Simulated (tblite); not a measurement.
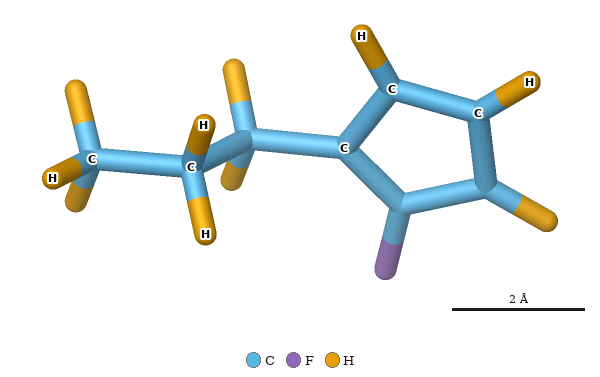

The structure as given in the input (stick view, seen at a tilt). Bond lengths as drawn: C–C 1.33 to 1.53 Å, C–F 1.34 Å and C–H 1.07 to 1.10 Å.

## Geometry relaxation of C8H10F (charge −1)

System: C8H10F, charge −1, SMILES CCCc1cc[cH-]c1F.
Method: GFN2-xTB geometry optimisation, gas phase (tblite 0.8.0).

Input
```
{"job": {"xc": "GFN2-xTB", "basis": "xTB", "kind": "relax"}, "charge": -1, "multiplicity": 1}
C      2.967200     0.578700    -0.231600
C      1.448800     0.755900    -0.099300
C      0.729400    -0.579000    -0.295500
C     -0.759300    -0.419500    -0.197900
C     -1.460700    -0.183600     1.077100
C     -2.789600    -0.123100     0.842500
C     -2.967900    -0.329600    -0.573300
C     -1.670900    -0.517300    -1.155300
F     -1.457200    -0.762200    -2.456900
H      3.459900     1.538900    -0.072700
H      3.217400     0.213900    -1.230400
H      3.340300    -0.131400     0.509900
H      1.101600     1.493200    -0.810600
H      1.238200     1.154000     0.903500
H      0.975000    -0.969100    -1.284800
H      1.063400    -1.313100     0.447000
H     -0.969300    -0.067200     2.028900
H     -3.568400     0.037200     1.567200
H     -3.907600    -0.367500    -1.087900
```

The first line tells a small driver script what to run in tblite; the rest is the geometry in Å.

Hardware: 1 CPU thread, shared host.

Launched with:
```bash
OMP_NUM_THREADS=1 python <driver script> task.json out
```

Output
```
step      E/eV     max force
  0    -738.05026    4.350
  1    -738.36810    1.725
  2    -738.41279    0.413
  3    -738.42230    0.284
  4    -738.43367    0.183
  5    -738.43751    0.185
  6    -738.43947    0.155
  7    -738.44115    0.115
  8    -738.44278    0.126
  9    -738.44404    0.089
 10    -738.44464    0.050
 11    -738.44493    0.048
 12    -738.44519    0.055
 13    -738.44555    0.062
 14    -738.44593    0.049
 15    -738.44622    0.032
 16    -738.44622    0.032
 17    -738.44634    0.027
 18    -738.44657    0.026
 19    -738.44661    0.026
 20    -738.44679    0.023
 21    -738.44688    0.025
 22    -738.44695    0.020
 23    -738.44701    0.017
 24    -738.44709    0.022
 25    -738.44717    0.023
 26    -738.44725    0.021
 27    -738.44730    0.017
 28    -738.44734    0.016
 29    -738.44738    0.016
 30    -738.44742    0.015
 31    -738.44746    0.015
 32    -738.44748    0.013
 33    -738.44751    0.012
 34    -738.44753    0.014
 35    -738.44755    0.011
 36    -738.44757    0.010
 37    -738.44760    0.014
 38    -738.44763    0.017
 39    -738.44768    0.023
 40    -738.44774    0.025
 41    -738.44782    0.021
 42    -738.44793    0.031
 43    -738.44805    0.037
 44    -738.44819    0.028
 45    -738.44830    0.025
 46    -738.44840    0.027
 47    -738.44851    0.033
 48    -738.44864    0.035
 49    -738.44874    0.022
 50    -738.44880    0.016
 51    -738.44883    0.012
 52    -738.44885    0.018
 53    -738.44889    0.018
 54    -738.44892    0.013
 55    -738.44895    0.011
 56    -738.44897    0.011
 57    -738.44901    0.015
 58    -738.44906    0.017
 59    -738.44911    0.016
 60    -738.44915    0.014
 61    -738.44919    0.014
 62    -738.44922    0.016
 63    -738.44926    0.016
 64    -738.44929    0.012
 65    -738.44932    0.012
 66    -738.44935    0.014
 67    -738.44941    0.018
 68    -738.44948    0.020
 69    -738.44959    0.022
 70    -738.44971    0.026
 71    -738.44983    0.030
 72    -738.44993    0.029
 73    -738.45003    0.025
 74    -738.45014    0.031
 75    -738.45028    0.028
 76    -738.45041    0.029
 77    -738.45052    0.025
 78    -738.45060    0.023
 79    -738.45066    0.017
 80    -738.45071    0.016
 81    -738.45078    0.016
 82    -738.45083    0.018
 83    -738.45088    0.018
 84    -738.45093    0.014
 85    -738.45098    0.015
 86    -738.45102    0.013
 87    -738.45106    0.014
 88    -738.45109    0.013
 89    -738.45111    0.010
 90    -738.45113    0.008
 91    -738.45114    0.007
 92    -738.45115    0.006
 93    -738.45116    0.006
 94    -738.45116    0.006
 95    -738.45117    0.005
 96    -738.45118    0.006
 97    -738.45119    0.006
 98    -738.45120    0.008
 99    -738.45121    0.010
100    -738.45123    0.011
101    -738.45127    0.012
102    -738.45131    0.011
103    -738.45135    0.013
104    -738.45139    0.015
105    -738.45144    0.018
106    -738.45150    0.021
107    -738.45157    0.019
108    -738.45162    0.018
109    -738.45167    0.015
110    -738.45170    0.014
111    -738.45176    0.012
112    -738.45179    0.010
113    -738.45181    0.009
114    -738.45183    0.008
115    -738.45185    0.008
116    -738.45186    0.008
117    -738.45187    0.007
118    -738.45188    0.005
119    -738.45189    0.005
120    -738.45190    0.005
121    -738.45190    0.005
122    -738.45191    0.004
123    -738.45191    0.004
```

Trajectory as extended XYZ (Å, eV, eV/Å), 12 frames, from step=0 to step=123
```
19
Properties=species:S:1:pos:R:3:forces:R:3 step=0 energy=-738.05026
C     2.9672    0.5787   -0.2316   -0.1460   0.2110  -0.0410
C     1.4488    0.7559   -0.0993    0.6070  -0.3210   0.6010
C     0.7294   -0.5790   -0.2955   -0.3960   0.1500  -0.1050
C    -0.7593   -0.4195   -0.1979    1.4970   0.3440   4.0700
C    -1.4607   -0.1836    1.0771    2.2860  -0.3030  -1.4770
C    -2.7896   -0.1231    0.8425   -0.9070  -0.3310  -2.5130
C    -2.9679   -0.3296   -0.5733    0.8670   0.0150   0.7670
C    -1.6709   -0.5173   -1.1553   -3.9910   0.4460   0.8430
F    -1.4572   -0.7622   -2.4569    0.2630  -0.2560  -1.5400
H     3.4599    1.5389   -0.0727    0.1390  -0.0520  -0.0360
H     3.2174    0.2139   -1.2304    0.0270   0.0200   0.1360
H     3.3403   -0.1314    0.5099   -0.0580   0.0630  -0.1200
H     1.1016    1.4932   -0.8106   -0.1440   0.0720  -0.2900
H     1.2382    1.1540    0.9035   -0.0870  -0.1460  -0.1590
H     0.9750   -0.9691   -1.2848    0.0900  -0.0550  -0.1270
H     1.0634   -1.3131    0.4470    0.1870   0.1080   0.0510
H    -0.9693   -0.0672    2.0289    0.1870  -0.0030   0.0980
H    -3.5684    0.0372    1.5672   -0.2100   0.0300   0.0240
H    -3.9076   -0.3675   -1.0879   -0.2100   0.0070  -0.1830
19
Properties=species:S:1:pos:R:3:forces:R:3 step=11 energy=-738.44493
C     2.9783    0.5938   -0.2292    0.0000   0.0000  -0.0070
C     1.4675    0.7501   -0.0893    0.0020  -0.0100  -0.0070
C     0.7308   -0.5798   -0.2897   -0.0100   0.0010  -0.0080
C    -0.7511   -0.4337   -0.1291    0.0000  -0.0180   0.0230
C    -1.4377   -0.1866    1.0674    0.0070  -0.0170  -0.0040
C    -2.8003   -0.1282    0.8007    0.0090  -0.0080  -0.0140
C    -2.9913   -0.3349   -0.5685    0.0080   0.0050  -0.0030
C    -1.7288   -0.5137   -1.1157   -0.0110  -0.0040   0.0070
F    -1.4747   -0.7545   -2.4680   -0.0010   0.0020   0.0420
H     3.4973    1.5411   -0.0781   -0.0190   0.0110   0.0060
H     3.2270    0.2226   -1.2226    0.0140  -0.0020  -0.0060
H     3.3520   -0.1223    0.5025    0.0120   0.0080  -0.0010
H     1.0991    1.4708   -0.8231    0.0150   0.0130   0.0070
H     1.2250    1.1348    0.9044    0.0130   0.0160  -0.0230
H     0.9559   -0.9654   -1.2897   -0.0050   0.0000   0.0040
H     1.1240   -1.2991    0.4438   -0.0110  -0.0150  -0.0270
H    -0.9655   -0.0688    2.0340   -0.0300  -0.0030   0.0370
H    -3.5851    0.0404    1.5280    0.0020   0.0110  -0.0170
H    -3.9323   -0.3574   -1.0978    0.0060   0.0100  -0.0120
19
Properties=species:S:1:pos:R:3:forces:R:3 step=22 energy=-738.44695
C     2.9808    0.5956   -0.2316    0.0020  -0.0050  -0.0040
C     1.4695    0.7470   -0.0931   -0.0090  -0.0010  -0.0050
C     0.7295   -0.5818   -0.2903    0.0000  -0.0070  -0.0020
C    -0.7519   -0.4387   -0.1193    0.0100  -0.0070   0.0080
C    -1.4429   -0.1920    1.0749    0.0050  -0.0060   0.0060
C    -2.8039   -0.1285    0.8007   -0.0020   0.0020   0.0020
C    -2.9910   -0.3330   -0.5689    0.0090   0.0100  -0.0040
C    -1.7268   -0.5148   -1.1091    0.0090  -0.0050   0.0050
F    -1.4656   -0.7581   -2.4585   -0.0010   0.0020   0.0030
H     3.4902    1.5480   -0.0796    0.0010   0.0000   0.0060
H     3.2359    0.2256   -1.2237    0.0020  -0.0010  -0.0140
H     3.3575   -0.1175    0.5010    0.0160   0.0060   0.0100
H     1.1045    1.4675   -0.8284   -0.0100   0.0110   0.0000
H     1.2297    1.1366    0.8989   -0.0040   0.0100  -0.0040
H     0.9455   -0.9616   -1.2944   -0.0060  -0.0070   0.0010
H     1.1288   -1.3066    0.4341   -0.0010  -0.0060  -0.0090
H    -0.9816   -0.0775    2.0475   -0.0080  -0.0020   0.0090
H    -3.5897    0.0476    1.5245   -0.0140   0.0010  -0.0050
H    -3.9283   -0.3487   -1.1049    0.0000   0.0050  -0.0010
19
Properties=species:S:1:pos:R:3:forces:R:3 step=33 energy=-738.44751
C     2.9810    0.5984   -0.2344    0.0000  -0.0050  -0.0040
C     1.4684    0.7440   -0.0963    0.0060   0.0060   0.0010
C     0.7297   -0.5867   -0.2889    0.0070   0.0030   0.0030
C    -0.7508   -0.4446   -0.1099   -0.0040  -0.0010   0.0000
C    -1.4460   -0.1974    1.0821   -0.0080   0.0000  -0.0010
C    -2.8057   -0.1264    0.8010    0.0010  -0.0040  -0.0020
C    -2.9873   -0.3268   -0.5699   -0.0030   0.0040   0.0000
C    -1.7218   -0.5140   -1.1040    0.0000  -0.0030  -0.0010
F    -1.4557   -0.7574   -2.4522    0.0020   0.0040  -0.0050
H     3.4865    1.5535   -0.0835   -0.0090  -0.0080  -0.0020
H     3.2386    0.2276   -1.2259   -0.0030   0.0030  -0.0060
H     3.3630   -0.1108    0.4998    0.0000   0.0060   0.0050
H     1.1012    1.4626   -0.8328   -0.0060  -0.0020  -0.0040
H     1.2279    1.1381    0.8939   -0.0030  -0.0030   0.0030
H     0.9364   -0.9645   -1.2956    0.0060  -0.0040   0.0000
H     1.1359   -1.3133    0.4291    0.0010  -0.0020   0.0100
H    -0.9914   -0.0866    2.0585    0.0030  -0.0030   0.0000
H    -3.5971    0.0509    1.5188    0.0050   0.0020   0.0040
H    -3.9225   -0.3374   -1.1099    0.0030   0.0050  -0.0010
19
Properties=species:S:1:pos:R:3:forces:R:3 step=44 energy=-738.44819
C     2.9726    0.6055   -0.2452    0.0030   0.0020  -0.0020
C     1.4594    0.7376   -0.0990    0.0240   0.0140   0.0040
C     0.7334   -0.6021   -0.2749    0.0150   0.0120   0.0070
C    -0.7473   -0.4635   -0.1016   -0.0070   0.0160   0.0040
C    -1.4467   -0.2176    1.0880   -0.0130   0.0060   0.0030
C    -2.8034   -0.1256    0.7992   -0.0080  -0.0030  -0.0020
C    -2.9792   -0.3105   -0.5751    0.0000   0.0150   0.0010
C    -1.7124   -0.5086   -1.1024   -0.0040   0.0070  -0.0060
F    -1.4384   -0.7333   -2.4520   -0.0040  -0.0100  -0.0100
H     3.4671    1.5684   -0.1068   -0.0010  -0.0180  -0.0140
H     3.2269    0.2257   -1.2345    0.0020   0.0150   0.0080
H     3.3676   -0.0909    0.4949   -0.0100   0.0110  -0.0060
H     1.0792    1.4452   -0.8399    0.0040  -0.0070  -0.0020
H     1.2223    1.1395    0.8889   -0.0100  -0.0070   0.0020
H     0.9481   -0.9903   -1.2760   -0.0060  -0.0120   0.0020
H     1.1432   -1.3140    0.4550   -0.0010  -0.0150   0.0100
H    -0.9991   -0.1168    2.0686    0.0140  -0.0150  -0.0020
H    -3.5937    0.0590    1.5167   -0.0040  -0.0090  -0.0150
H    -3.9094   -0.2986   -1.1242    0.0070  -0.0030   0.0160
19
Properties=species:S:1:pos:R:3:forces:R:3 step=55 energy=-738.44895
C     2.9663    0.6150   -0.2578   -0.0020   0.0000   0.0010
C     1.4533    0.7310   -0.1016    0.0000   0.0000  -0.0010
C     0.7379   -0.6174   -0.2563   -0.0010   0.0040   0.0030
C    -0.7442   -0.4754   -0.0942    0.0020   0.0090   0.0010
C    -1.4484   -0.2361    1.0938   -0.0040  -0.0070   0.0010
C    -2.8018   -0.1235    0.7969   -0.0050  -0.0080   0.0000
C    -2.9696   -0.2869   -0.5808    0.0020   0.0040  -0.0030
C    -1.7021   -0.4935   -1.1030    0.0020  -0.0090   0.0000
F    -1.4229   -0.7116   -2.4529   -0.0020   0.0060  -0.0030
H     3.4514    1.5846   -0.1375   -0.0020  -0.0010  -0.0060
H     3.2158    0.2263   -1.2445    0.0090   0.0000   0.0060
H     3.3743   -0.0659    0.4890    0.0020  -0.0020  -0.0070
H     1.0588    1.4235   -0.8489    0.0070   0.0020  -0.0010
H     1.2152    1.1403    0.8831    0.0050   0.0050  -0.0030
H     0.9594   -1.0249   -1.2485    0.0000  -0.0030   0.0090
H     1.1436   -1.3139    0.4910   -0.0030   0.0000  -0.0040
H    -1.0021   -0.1623    2.0776   -0.0070   0.0020   0.0000
H    -3.5979    0.0583    1.5080    0.0000  -0.0020   0.0070
H    -3.8969   -0.2584   -1.1334   -0.0010   0.0000   0.0000
19
Properties=species:S:1:pos:R:3:forces:R:3 step=67 energy=-738.44941
C     2.9686    0.6176   -0.2689    0.0010  -0.0010   0.0010
C     1.4560    0.7283   -0.1076   -0.0150   0.0010  -0.0010
C     0.7385   -0.6219   -0.2403   -0.0130  -0.0040  -0.0020
C    -0.7451   -0.4773   -0.0873   -0.0020   0.0140  -0.0050
C    -1.4568   -0.2525    1.0992    0.0030  -0.0010   0.0010
C    -2.8082   -0.1330    0.7961    0.0040   0.0000   0.0040
C    -2.9682   -0.2771   -0.5847    0.0050   0.0080   0.0030
C    -1.6978   -0.4798   -1.1019    0.0000  -0.0070   0.0000
F    -1.4147   -0.6815   -2.4537    0.0100   0.0070   0.0040
H     3.4462    1.5921   -0.1619    0.0090   0.0110   0.0030
H     3.2197    0.2216   -1.2519   -0.0050  -0.0160  -0.0060
H     3.3851   -0.0510    0.4837    0.0030  -0.0150   0.0050
H     1.0587    1.4110   -0.8620   -0.0090   0.0030  -0.0130
H     1.2223    1.1519    0.8720   -0.0020   0.0040   0.0080
H     0.9642   -1.0488   -1.2233    0.0030   0.0030   0.0010
H     1.1372   -1.3062    0.5216    0.0070   0.0090  -0.0030
H    -1.0172   -0.1911    2.0868   -0.0010  -0.0010   0.0000
H    -3.6061    0.0430    1.5067   -0.0060  -0.0060  -0.0020
H    -3.8921   -0.2360   -1.1427    0.0080  -0.0070   0.0030
19
Properties=species:S:1:pos:R:3:forces:R:3 step=78 energy=-738.45060
C     2.9678    0.6135   -0.3013    0.0030   0.0010   0.0020
C     1.4564    0.7330   -0.1309   -0.0040   0.0080  -0.0020
C     0.7400   -0.6222   -0.1938   -0.0030  -0.0010  -0.0030
C    -0.7440   -0.4706   -0.0599   -0.0070   0.0040  -0.0040
C    -1.4788   -0.2941    1.1205   -0.0050  -0.0160  -0.0030
C    -2.8247   -0.1658    0.7954    0.0000   0.0000   0.0000
C    -2.9567   -0.2513   -0.5936    0.0020  -0.0020   0.0110
C    -1.6757   -0.4305   -1.0930   -0.0080  -0.0030   0.0000
F    -1.3616   -0.5648   -2.4465   -0.0020  -0.0110   0.0090
H     3.4480    1.5907   -0.2354    0.0070  -0.0020  -0.0020
H     3.2093    0.1786   -1.2706   -0.0120  -0.0010   0.0010
H     3.3907   -0.0284    0.4712   -0.0060   0.0020   0.0080
H     1.0496    1.3765   -0.9140    0.0080   0.0090  -0.0130
H     1.2301    1.2035    0.8292    0.0060   0.0010   0.0050
H     0.9746   -1.1002   -1.1511    0.0020   0.0020  -0.0040
H     1.1322   -1.2640    0.6063    0.0010   0.0020   0.0030
H    -1.0578   -0.2730    2.1181   -0.0070  -0.0050  -0.0070
H    -3.6385   -0.0251    1.4964    0.0070   0.0010  -0.0080
H    -3.8707   -0.1965   -1.1670    0.0190   0.0100   0.0070
19
Properties=species:S:1:pos:R:3:forces:R:3 step=89 energy=-738.45111
C     2.9662    0.6111   -0.3157   -0.0030  -0.0020   0.0030
C     1.4557    0.7401   -0.1437    0.0020   0.0040  -0.0020
C     0.7408   -0.6179   -0.1727    0.0070   0.0040   0.0030
C    -0.7440   -0.4714   -0.0470    0.0030   0.0000  -0.0040
C    -1.4898   -0.3221    1.1301    0.0030  -0.0040  -0.0050
C    -2.8321   -0.1845    0.7950    0.0030   0.0070   0.0030
C    -2.9505   -0.2384   -0.5965   -0.0040   0.0000   0.0050
C    -1.6657   -0.4092   -1.0877   -0.0030   0.0010   0.0010
F    -1.3391   -0.5204   -2.4400   -0.0020   0.0010   0.0000
H     3.4533    1.5865   -0.2742   -0.0040  -0.0090  -0.0020
H     3.1987    0.1524   -1.2763    0.0050   0.0020   0.0080
H     3.3873   -0.0161    0.4700    0.0010   0.0050   0.0010
H     1.0504    1.3655   -0.9422   -0.0050   0.0000  -0.0010
H     1.2331    1.2333    0.8061    0.0010   0.0030  -0.0040
H     0.9830   -1.1197   -1.1163   -0.0040   0.0010   0.0000
H     1.1315   -1.2357    0.6463    0.0060  -0.0070   0.0010
H    -1.0788   -0.3239    2.1319   -0.0020  -0.0030  -0.0050
H    -3.6523   -0.0566    1.4904   -0.0010  -0.0010   0.0010
H    -3.8575   -0.1636   -1.1776   -0.0020  -0.0020  -0.0010
19
Properties=species:S:1:pos:R:3:forces:R:3 step=100 energy=-738.45123
C     2.9652    0.6106   -0.3214   -0.0040   0.0010   0.0040
C     1.4550    0.7414   -0.1514   -0.0100  -0.0030  -0.0040
C     0.7422   -0.6180   -0.1627    0.0000  -0.0060  -0.0020
C    -0.7436   -0.4733   -0.0414    0.0090   0.0030  -0.0040
C    -1.4945   -0.3361    1.1340    0.0090  -0.0040  -0.0010
C    -2.8349   -0.1912    0.7951    0.0030   0.0030   0.0050
C    -2.9476   -0.2285   -0.5971   -0.0010  -0.0080  -0.0030
C    -1.6613   -0.3971   -1.0851    0.0040   0.0010   0.0020
F    -1.3305   -0.4943   -2.4375    0.0020   0.0030   0.0020
H     3.4514    1.5865   -0.2951    0.0040   0.0050  -0.0020
H     3.1993    0.1369   -1.2741    0.0020  -0.0020   0.0030
H     3.3859   -0.0030    0.4749    0.0070  -0.0020   0.0050
H     1.0478    1.3541   -0.9584    0.0000   0.0070  -0.0080
H     1.2327    1.2483    0.7911   -0.0030  -0.0020   0.0000
H     0.9866   -1.1307   -1.1001   -0.0030   0.0000   0.0030
H     1.1342   -1.2250    0.6639   -0.0080  -0.0020  -0.0020
H    -1.0885   -0.3531    2.1375    0.0040   0.0020   0.0010
H    -3.6573   -0.0701    1.4888   -0.0080   0.0000   0.0050
H    -3.8520   -0.1480   -1.1812   -0.0080   0.0040  -0.0040
19
Properties=species:S:1:pos:R:3:forces:R:3 step=111 energy=-738.45176
C     2.9655    0.6108   -0.3143   -0.0020   0.0020   0.0020
C     1.4515    0.7414   -0.1793   -0.0070  -0.0080  -0.0010
C     0.7424   -0.6202   -0.1608   -0.0020  -0.0060   0.0010
C    -0.7431   -0.4755   -0.0389    0.0030   0.0020  -0.0040
C    -1.4947   -0.3655    1.1388    0.0050  -0.0030  -0.0030
C    -2.8344   -0.2079    0.8023    0.0000   0.0020   0.0020
C    -2.9457   -0.2109   -0.5907    0.0000  -0.0030  -0.0020
C    -1.6592   -0.3709   -1.0813    0.0020   0.0020  -0.0030
F    -1.3257   -0.4331   -2.4351   -0.0040   0.0000   0.0000
H     3.4449    1.5900   -0.3383    0.0050   0.0050   0.0020
H     3.2199    0.0828   -1.2327   -0.0020   0.0020   0.0030
H     3.3765    0.0492    0.5245    0.0000  -0.0040   0.0000
H     1.0592    1.3270   -1.0138    0.0000  -0.0050  -0.0020
H     1.2082    1.2776    0.7417    0.0030  -0.0030  -0.0040
H     0.9883   -1.1527   -1.0871   -0.0010   0.0040   0.0080
H     1.1332   -1.2089    0.6792    0.0030   0.0040  -0.0030
H    -1.0895   -0.4117    2.1417    0.0020   0.0090   0.0010
H    -3.6574   -0.0976    1.4973   -0.0030  -0.0100   0.0050
H    -3.8498   -0.1146   -1.1732   -0.0010   0.0080  -0.0020
19
Properties=species:S:1:pos:R:3:forces:R:3 step=123 energy=-738.45191
C     2.9658    0.6103   -0.3127    0.0020   0.0000   0.0010
C     1.4508    0.7410   -0.1900    0.0010   0.0000  -0.0020
C     0.7426   -0.6205   -0.1580    0.0000   0.0020   0.0010
C    -0.7428   -0.4740   -0.0384   -0.0010  -0.0020   0.0000
C    -1.4951   -0.3752    1.1398    0.0000  -0.0010   0.0000
C    -2.8349   -0.2157    0.8045    0.0010   0.0010   0.0000
C    -2.9453   -0.2052   -0.5885   -0.0020   0.0000   0.0000
C    -1.6585   -0.3594   -1.0802    0.0000  -0.0010   0.0000
F    -1.3262   -0.4091   -2.4348    0.0030   0.0000   0.0000
H     3.4448    1.5897   -0.3502    0.0000   0.0000   0.0020
H     3.2267    0.0668   -1.2201    0.0010   0.0040   0.0000
H     3.3721    0.0634    0.5381   -0.0020  -0.0020  -0.0010
H     1.0635    1.3145   -1.0350    0.0010  -0.0020  -0.0020
H     1.2012    1.2892    0.7222   -0.0010  -0.0020  -0.0030
H     0.9907   -1.1630   -1.0778   -0.0020   0.0020   0.0020
H     1.1321   -1.1998    0.6889    0.0000   0.0010   0.0010
H    -1.0897   -0.4256    2.1425    0.0010  -0.0030   0.0000
H    -3.6589   -0.1183    1.5005    0.0010   0.0020   0.0010
H    -3.8485   -0.0998   -1.1710   -0.0030  -0.0010  -0.0010
```

Results in brief

```csv
quantity,value
outcome,converged
total energy,−738.4519 eV
wall time,0.6 s
peak memory,0.18 GiB
```

Hardware used: one thread of Arm Neoverse V2. The machine was shared with other jobs.
